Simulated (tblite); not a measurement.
**Frequency calculation, with input and output: CH8NSi2**

- system: CH8NSi2, multiplicity 2
- method: GFN2-xTB harmonic vibrations, gas phase (tblite 0.8.0)

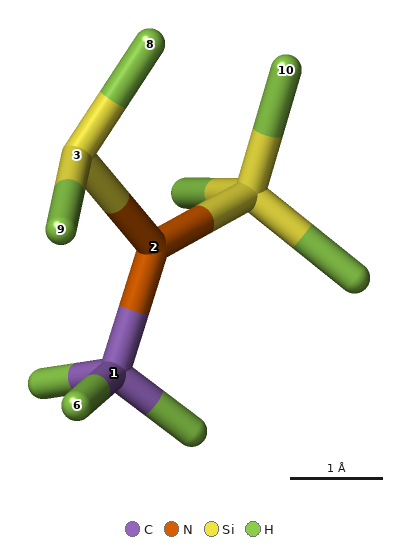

Fig. 1: The input geometry (stick view, seen at a tilt; atoms are numbered from 1 in the order of the input). Bond lengths as drawn: C–H 1.09 Å, C–N 1.44 Å, H–Si 1.46 to 1.47 Å and N–Si 1.73 to 1.74 Å.

Input:
```
{"job": {"kind": "ir", "xc": "GFN2-xTB", "basis": "xTB"}, "charge": 0, "multiplicity": 2}
C     -0.253138     1.445887     0.120073
N     -0.049545     0.017885     0.196334
Si     1.579632    -0.541803     0.459507
Si    -1.373543    -0.967720    -0.329215
H     -0.182384     1.809572    -0.910241
H      0.491398     1.971661     0.717477
H     -1.243566     1.706007     0.497076
H      1.509398    -1.948278     0.829419
H      2.157911     0.332025     1.480745
H     -0.993674    -2.346712    -0.052554
H     -1.640113    -0.774605    -1.760287
H     -2.547901    -0.550802     0.443311
```

The first line tells a small driver script what to run in tblite; the rest is the geometry in Å.

Launch command:
```bash
OMP_NUM_THREADS=1 python <driver script> task.json out
```

Log:
```
mode    cm-1     km/mol
  1      76.6      1.60
  2     107.5      0.36
  3     131.8      0.08
  4     228.4      3.44
  5     236.6      0.56
  6     318.9      0.68
  7     550.5      4.35
  8     557.9     24.44
  9     569.0     54.38
 10     612.5     91.97
 11     636.4     96.84
 12     726.6    165.63
 13     756.5    227.67
 14     799.9    217.61
 15     817.8    403.99
 16     947.7    276.16
 17    1099.7      7.71
 18    1160.2    103.38
 19    1184.4    112.04
 20    1433.6      0.20
 21    1498.1      2.50
 22    1509.5      2.85
 23    2200.6    406.46
 24    2228.7    313.48
 25    2236.0    256.01
 26    2293.6     48.90
 27    2314.9    614.36
 28    2913.7     58.17
 29    2974.2     42.82
 30    2992.3     36.67
ZPE 216.011  H(298)-E 238.826  G(298)-E 132.659 kJ/mol  S 356.09 J/(mol K)
```

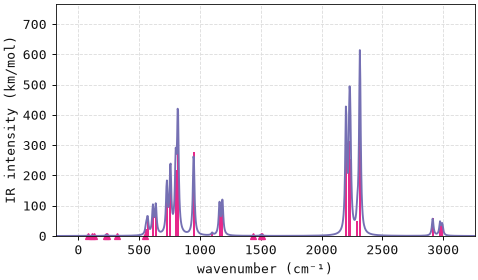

Fig. 2: Harmonic infrared spectrum, unscaled: sticks (degenerate modes added up, dark ones marked on the axis) with a Lorentzian envelope of 16 cm⁻¹ full width, scaled to the tallest stick. 30 modes from 77 to 2992 cm⁻¹, none imaginary. The strongest line is at 2315 cm⁻¹ (614 km/mol).

Results in brief:

```json
{"quantity": "outcome", "value": "converged"}
{"quantity": "total energy", "value": "−342.3406 eV"}
{"quantity": "zero-point energy", "value": "51.6280 kcal/mol"}
{"quantity": "hardware", "value": "1 CPU thread, shared host"}
{"quantity": "peak memory", "value": "0.51 GiB"}
```

The GFN2-xTB harmonic vibrations run behind this (12 atoms in its input) took 0.24 s of wall time on one thread of Arm Neoverse V2. The machine was shared with other jobs, which can slow a run.
